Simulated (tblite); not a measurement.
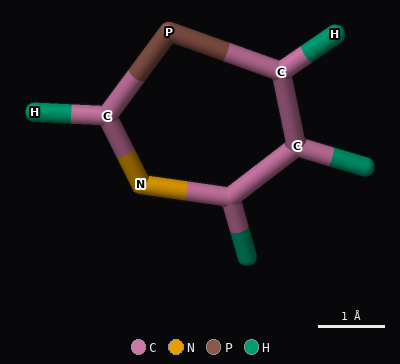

Starting structure of C₄H₄NP. A stick model, seen at a tilt.

All numbers below come from tblite 0.8.0, GFN2-xTB geometry optimisation, gas phase.

```xyz
10

C    -1.1651    0.1455   -0.0744
C    -0.2721    1.1451    0.2797
N     1.0926    1.0426    0.3966
C     1.7424   -0.0977    0.1285
P     0.9719   -1.6848   -0.3680
C    -0.7867   -1.1424   -0.3967
H    -2.2312    0.4028   -0.1093
H    -0.6407    2.1391    0.5332
H     2.8265   -0.0611    0.2551
H    -1.5288   -1.8845   -0.6672
```

What does the optimiser find from here?

The energy falls by 33.6 kJ/mol in 15 geometry steps. The largest move after the best rigid fit is that of H9, 0.097 Å. Largest moves by element: H 0.097 Å, C 0.089 Å, P 0.055 Å, N 0.044 Å. Some distances before and after: P5–C6 1.841 → 1.739 Å, C4–P5 1.833 → 1.749 Å, C2–N3 1.374 → 1.320 Å, N3–C4 1.340 → 1.309 Å. Bond angles that change, for instance: N3–C4–P5 126.0° → 128.6°, C1–C2–N3 127.4° → 125.3°, N3–C2–H8 112.6° → 114.7°.

History of the run:

```tsv
step	E − E(0), kJ/mol
0	0.00
1	-20.90
2	-27.62
3	-30.26
4	-32.07
5	-32.69
6	-33.22
7	-33.40
8	-33.52
9	-33.56
10	-33.58
11	-33.58
12	-33.59
13	-33.59
14	-33.59
15	-33.59
```

The structure at the end:

```xyz
10

C    -1.1392    0.1490   -0.0723
C    -0.2515    1.1537    0.2923
N     1.0589    1.0191    0.3812
C     1.6558   -0.1173    0.1245
P     0.9435   -1.6385   -0.3624
C    -0.7182   -1.1273   -0.3827
H    -2.1946    0.3822   -0.1113
H    -0.6223    2.1428    0.5313
H     2.7367   -0.0911    0.2351
H    -1.4602   -1.8681   -0.6581
```

After the run, drawn alike:

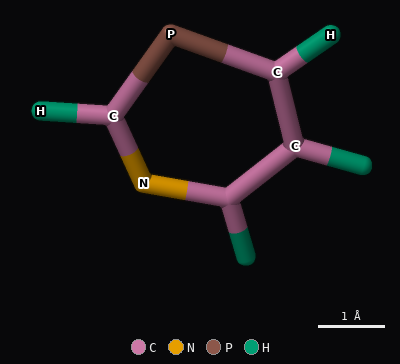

The GFN2-xTB geometry optimisation behind this (10 atoms in its input) needed 0.11 s (wall time) on one thread of Arm Neoverse N1, with a peak memory of 0.18 GiB. The host was shared with other jobs, which can slow a run.
